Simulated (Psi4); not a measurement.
**Frequency calculation of Cl2 (part 1 of 3)**

Cl2, computed with PBE0/def2-TZVP, RKS, dispersion D4 (Psi4 1.11).

The geometry was optimised with PBE0/def2-TZVP.

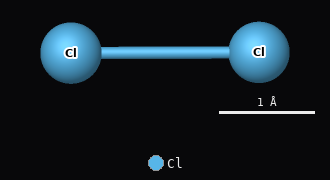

The structure (ball-and-stick view, seen on its broad side). Bond lengths as drawn: Cl–Cl 1.98 Å.

**Summary**

```csv
quantity,value
outcome,converged
total energy,−920.090317 hartree
dispersion energy,−0.000919 hartree
basis functions,74
zero-point energy,0.001318 hartree
dipole moment,0.00 D
"wavenumbers, lowest and highest",579 cm⁻¹
hardware,"2 threads of Intel Xeon @ 2.50GHz (Skylake/Cascade Lake), 189 GiB of memory available, shared host"
wall time,37 s (CPU time 66 s)
peak memory,0.34 GiB
```

**Input (run.py)**
```python
import psi4

psi4.set_memory('3300 MB')
psi4.set_num_threads(2)
psi4.set_output_file('run.log', False)

with open('cl2.xyz') as f:
    atoms = ''.join(f.readlines()[2:])
m = psi4.geometry('0 1\n' + atoms + 'symmetry c1')

psi4.set_options({
    'basis': 'def2-TZVP',
    'reference': 'rks',
    'scf_type': 'df',
    'rotational_symmetry_number': 2,
})

result, w = psi4.frequencies("pbe0-d4", molecule=m, return_wfn=True)
print(f'total energy {result:.8f} hartree = {result * 27.211386:.5f} eV')
print('wavenumbers / cm^-1:', w.frequencies().np.round(1))
for k in ('ZPVE', 'ENTHALPY', 'GIBBS FREE ENERGY'):
    print(f'{k}: {psi4.variable(k):.8f} Eh')
```

**File cl2.xyz**
```
2
Cl2
Cl     0.872933    -0.333350     0.415507
Cl    -0.782093     0.315795    -0.461516
```

Launch command:
```bash
python run.py
```

**What the program printed**
```
Psi4 1.11 release

gradient() will perform analytic gradient computation.

   => Loading Basis Set <=

    Name: DEF2-TZVP
    Role: ORBITAL
    Keyword: BASIS

   => PBE0-D4(BJ,EEQ)ATM: Empirical Dispersion <=

        a1 =       0.400856
        a2 =       5.029288
       alp =      16.000000
        s6 =       1.000000
        s8 =       1.200655
        s9 =       1.000000
        ga =       3.000000
        gc =       2.000000
        wf =       6.000000

         ---------------------------------------------------------
                                   SCF
                              RKS Reference
                        2 Threads,   3147 MiB Core
         ---------------------------------------------------------

  ==> Geometry <==

    Molecular point group: c1
    Full point group: D_inf_h

    Geometry (in Bohr), charge = 0, multiplicity = 1:

       Center              X                  Y                   Z               Mass
    ------------   -----------------  -----------------  -----------------  -----------------
         CL           1.872441429209    -0.000000000000     0.000000000000    34.968852682000
         CL          -1.872441429209     0.000000000000    -0.000000000000    34.968852682000

  Running in c1 symmetry.

  Rotational constants: A = ************  B =      0.24551  C =      0.24551 [cm^-1]
  Rotational constants: A = ************  B =   7360.15688  C =   7360.15688 [MHz]
  Nuclear repulsion =   77.171973310306853

  Charge       = 0
  Multiplicity = 1
  Electrons    = 34
  Nalpha       = 17
  Nbeta        = 17

  ==> Algorithm <==

  SCF Algorithm Type is DF.
  DIIS enabled.
  MOM disabled.
  Fractional occupation disabled.
  Guess Type is SAD.
  Energy threshold   = 1.00e-08
  Density threshold  = 1.00e-08
  Integral threshold = 1.00e-12

  ==> Primary Basis <==

  Basis Set: DEF2-TZVP
    Blend: DEF2-TZVP
    Number of shells: 26
    Number of basis functions: 74
    Number of Cartesian functions: 84
    Spherical Harmonics?: true
    Max angular momentum: 3

  ==> DFT Potential <==

   => LibXC <=

    Version 7.1.2

   => Composite Functional: PBE0-D4BJEEQATM <=

    PBE0-d4bjeeqatm Hyb-GGA Exchange-Correlation Functional

    Deriv               =              1
    GGA                 =           TRUE
    Meta                =          FALSE

    Exchange Hybrid     =           TRUE
    MP2 Hybrid          =          FALSE

   => Exchange Functionals <=

    0.7500   Perdew, Burke & Ernzerhof

   => Exact (HF) Exchange <=

    0.2500               HF

   => Correlation Functionals <=

    1.0000   Perdew, Burke & Ernzerhof

   => LibXC Density Thresholds  <==

    XC_HYB_GGA_XC_PBEH:  1.00E-15

   => Molecular Quadrature <=

    Radial Scheme          =       TREUTLER
    Pruning Scheme         =           NONE
    Nuclear Scheme         =       TREUTLER

    Blocking Scheme        =         OCTREE
    BS radius alpha        =              1
    Pruning alpha          =              1
    Radial Points          =             75
    Spherical Points       =            302
    Total Points           =          40680
    Total Blocks           =            378
    Max Points             =            250
    Max Functions          =             73
    Weights Tolerance      =       1.00E-15

   => Loading Basis Set <=

    Name: (DEF2-TZVP AUX)
    Role: JKFIT
    Keyword: DF_BASIS_SCF

  ==> Integral Setup <==

  DFHelper Memory: AOs need 0.012 GiB; user supplied 2.233 GiB.
  SCF_SUBTYPE=INCORE selected. In-core MEM_DF algorithm will be used.
  Using in-core AOs.

  ==> MemDFJK: Density-Fitted J/K Matrices <==

    J tasked:                   Yes
    K tasked:                   Yes
    wK tasked:                   No
    Memory [MiB]:              2286
    Algorithm:                 Core
    Schwarz Cutoff:           1E-12
    Mask sparsity (%):       1.7166
    Fitting Condition:        1E-10

   => Auxiliary Basis Set <=

  Basis Set: (DEF2-TZVP AUX)
    Blend: DEF2-UNIVERSAL-JKFIT
    Number of shells: 76
    Number of basis functions: 256
    Number of Cartesian functions: 310
    Spherical Harmonics?: true
    Max angular momentum: 4

  Cached 100.0% of DFT collocation blocks in 0.072 [GiB].

  Minimum eigenvalue in the overlap matrix is 8.3456200366E-03.
  Reciprocal condition number of the overlap matrix is 2.3175209396E-03.
    Using symmetric orthogonalization.

  ==> Pre-Iterations <==

  SCF Guess: Superposition of Atomic Densities via on-the-fly atomic UHF (no occupation information).

   -------------------------
    Irrep   Nso     Nmo
   -------------------------
     A         74      74
   -------------------------
    Total      74      74
   -------------------------

  ==> Iterations <==

                           Total Energy        Delta E     RMS |[F,P]|

   @DF-RKS iter SAD:  -920.02367874997913   -9.20024e+02   0.00000e+00
   @DF-RKS iter   1:  -920.07601131841227   -5.23326e-02   4.00647e-03 ADIIS/DIIS
   @DF-RKS iter   2:  -920.08652769798596   -1.05164e-02   1.95349e-03 ADIIS/DIIS
   @DF-RKS iter   3:  -920.09029605371154   -3.76836e-03   9.91313e-05 DIIS
   @DF-RKS iter   4:  -920.09031669340027   -2.06397e-05   1.12230e-05 DIIS
   @DF-RKS iter   5:  -920.09031692440931   -2.31009e-07   5.22170e-06 DIIS
   @DF-RKS iter   6:  -920.09031699291609   -6.85068e-08   8.26327e-07 DIIS
   @DF-RKS iter   7:  -920.09031699474815   -1.83206e-09   1.71835e-08 DIIS
   @DF-RKS iter   8:  -920.09031699474951   -1.36424e-12   1.67821e-09 DIIS
  Energy and wave function converged.

  ==> Post-Iterations <==

   Electrons on quadrature grid:
      Ntotal   =   34.0000010214 ; deviation = 1.021e-06

    Orbital Energies [Eh]
    ---------------------

    Doubly Occupied:

       1A   -101.758782     2A   -101.758773     3A     -9.581792
       4A     -9.581749     5A     -7.319335     6A     -7.319166
       7A     -7.305874     8A     -7.305874     9A     -7.305868
      10A     -7.305868    11A     -0.962097    12A     -0.787434
      13A     -0.488187    14A     -0.426280    15A     -0.426280
      16A     -0.317868    17A     -0.317868

    Virtual:

      18A     -0.109967    19A      0.233837    20A      0.278956
      21A      0.278956    22A      0.284649    23A      0.334982
      24A      0.334982    25A      0.359381    26A      0.359383
      27A      0.375049    28A      0.375049    29A      0.435206
      30A      0.458942    31A      0.458944    32A      0.601106
      33A      0.634370    34A      0.642908    35A      0.642908
      36A      1.079897    37A      1.665073    38A      1.665073
      39A      1.720655    40A      1.728415    41A      1.728415
      42A      1.755950    43A      1.755951    44A      1.807737
      45A      1.807737    46A      1.810423    47A      1.822010
      48A      1.822010    49A      1.923036    50A      1.923037
      51A      2.044017    52A      2.044017    53A      2.087198
      54A      2.087198    55A      2.169640    56A      2.169640
      57A      2.173121    58A      2.200765    59A      2.204096
      60A      2.204096    61A      2.228482    62A      2.228483
      63A      2.358978    64A      2.759358    65A      2.759358
      66A      3.777833    67A     10.654403    68A     10.654403
      69A     10.734531    70A     10.734531    71A     10.808407
      72A     11.198780    73A     23.849042    74A     24.511007

    Final Occupation by Irrep:
              A
    DOCC [    17 ]
    NA   [    17 ]
    NB   [    17 ]

  @DF-RKS Final Energy:  -920.09031699474951

   => Energetics <=

    Nuclear Repulsion Energy =             77.1719733103068535
    One-Electron Energy =               -1424.0085777883059563
    Two-Electron Energy =                 469.1651273515432763
    DFT Exchange-Correlation Energy =     -42.4179213499288963
    Empirical Dispersion Energy =          -0.0009185183647420
    VV10 Nonlocal Energy =                  0.0000000000000000
    Total Energy =                       -920.0903169947494007

Computation Completed

Properties will be evaluated at   0.000000,   0.000000,   0.000000 [a0]

Properties computed using the SCF density matrix

 Multipole Moments:

 ------------------------------------------------------------------------------------
     Multipole            Electronic (a.u.)      Nuclear  (a.u.)        Total (a.u.)
 ------------------------------------------------------------------------------------

 L = 1.  Multiply by 2.5417464519 to convert [e a0] to [Debye]
 Dipole X            :          0.0000000            0.0000000            0.0000000
 Dipole Y            :         -0.0000000            0.0000000           -0.0000000
 Dipole Z            :         -0.0000000           -0.0000000           -0.0000000
 Magnitude           :                                                    0.0000000

 ------------------------------------------------------------------------------------

	total time  =          3 seconds =       0.05 minutes

         ------------------------------------------------------------
                                   SCF GRAD
         ------------------------------------------------------------

  ==> Geometry <==

    Molecular point group: c1
    Full point group: D_inf_h

    Geometry (in Bohr), charge = 0, multiplicity = 1:

       Center              X                  Y                   Z               Mass
    ------------   -----------------  -----------------  -----------------  -----------------
         CL           1.872441429209    -0.000000000000     0.000000000000    34.968852682000
         CL          -1.872441429209     0.000000000000    -0.000000000000    34.968852682000

  Nuclear repulsion =   77.171973310306853

  ==> Basis Set <==

  Basis Set: DEF2-TZVP
    Blend: DEF2-TZVP
    Number of shells: 26
    Number of basis functions: 74
    Number of Cartesian functions: 84
    Spherical Harmonics?: true
    Max angular momentum: 3

  ==> DFJKGrad: Density-Fitted SCF Gradients <==

    Gradient:                    1
    J tasked:                  Yes
    K tasked:                  Yes
    wK tasked:                  No
    Integrals threads:           2
    Memory [MiB]:             2360
    Schwarz Cutoff:          1E-12
    Fitting Condition:       1E-10

   => Auxiliary Basis Set <=

  Basis Set: (DEF2-TZVP AUX)
    Blend: DEF2-UNIVERSAL-JKFIT
    Number of shells: 76
    Number of basis functions: 256
    Number of Cartesian functions: 310
    Spherical Harmonics?: true
    Max angular momentum: 4

   => Molecular Quadrature <=

    Radial Scheme          =       TREUTLER
    Pruning Scheme         =           NONE
    Nuclear Scheme         =       TREUTLER

    Blocking Scheme        =         OCTREE
    BS radius alpha        =              1
    Pruning alpha          =              1
    Radial Points          =             75
    Spherical Points       =            302
    Total Points           =          40680
    Total Blocks           =            378
    Max Points             =            250
    Max Functions          =             73
    Weights Tolerance      =       1.00E-15

  -Total Gradient:
     Atom            X                  Y                   Z
    ------   -----------------  -----------------  -----------------
       1       -0.000324358523    -0.000000000000     0.000000000000
       2        0.000324358523    -0.000000000000    -0.000000000000

	total time  =          1 seconds =       0.02 minutes

    Psi4 run time: 0:00:03.88

    -----------------------------------------------------------------------
                               Psi4 1.11 release

    h
    h
    h

    -----------------------------------------------------------------------

gradient() will perform analytic gradient computation.

  ==> Geometry <==

    Molecular point group: c1
    Full point group: D_inf_h

    Geometry (in Bohr), charge = 0, multiplicity = 1:

       Center              X                  Y                   Z               Mass
    ------------   -----------------  -----------------  -----------------  -----------------
         CL           1.873637190004    -0.000000000000     0.000000000000    34.968852682000
         CL          -1.873637190004     0.000000000000    -0.000000000000    34.968852682000

  Running in c1 symmetry.

  Rotational constants: A = ************  B =      0.24520  C =      0.24520 [cm^-1]
  Rotational constants: A = ************  B =   7350.76533  C =   7350.76533 [MHz]
  Nuclear repulsion =   77.122721928722285

  Charge       = 0
  Multiplicity = 1
  Electrons    = 34
  Nalpha       = 17
  Nbeta        = 17

   => Auxiliary Basis Set <=

  Basis Set: (DEF2-TZVP AUX)
    Blend: DEF2-UNIVERSAL-JKFIT
    Number of shells: 76
    Number of basis functions: 256
    Number of Cartesian functions: 310
    Spherical Harmonics?: true
    Max angular momentum: 4

  Cached 100.0% of DFT collocation blocks in 0.072 [GiB].

  Minimum eigenvalue in the overlap matrix is 8.3859843787E-03.
  Reciprocal condition number of the overlap matrix is 2.3295355997E-03.
    Using symmetric orthogonalization.

  ==> Iterations <==

                           Total Energy        Delta E     RMS |[F,P]|

   @DF-RKS iter SAD:  -920.02225769584356   -9.20022e+02   0.00000e+00
   @DF-RKS iter   1:  -920.07601702375450   -5.37593e-02   4.00587e-03 ADIIS/DIIS
   @DF-RKS iter   2:  -920.08652861046960   -1.05116e-02   1.95311e-03 ADIIS/DIIS
   @DF-RKS iter   3:  -920.09029605444857   -3.76744e-03   9.93042e-05 DIIS
   @DF-RKS iter   4:  -920.09031675887661   -2.07044e-05   1.14558e-05 DIIS
   @DF-RKS iter   5:  -920.09031699832303   -2.39446e-07   5.38234e-06 DIIS
   @DF-RKS iter   6:  -920.09031707132158   -7.29985e-08   8.14474e-07 DIIS
   @DF-RKS iter   7:  -920.09031707310385   -1.78227e-09   1.71431e-08 DIIS
   @DF-RKS iter   8:  -920.09031707310487   -1.02318e-12   1.68519e-09 DIIS
  Energy and wave function converged.

  ==> Post-Iterations <==

   Electrons on quadrature grid:
      Ntotal   =   34.0000010000 ; deviation = 1.000e-06

    Final Occupation by Irrep:
              A
    DOCC [    17 ]
    NA   [    17 ]
    NB   [    17 ]

  @DF-RKS Final Energy:  -920.09031707310487

   => Energetics <=

    Nuclear Repulsion Energy =             77.1227219287222852
    One-Electron Energy =               -1423.9101863961304844
    Two-Electron Energy =                 469.1155943683967280
    DFT Exchange-Correlation Energy =     -42.4175284894558757
    Empirical Dispersion Energy =          -0.0009184846375252
    VV10 Nonlocal Energy =                  0.0000000000000000
    Total Energy =                       -920.0903170731048704

Computation Completed

Properties will be evaluated at   0.000000,   0.000000,   0.000000 [a0]

Properties computed using the SCF density matrix

 Multipole Moments:
```
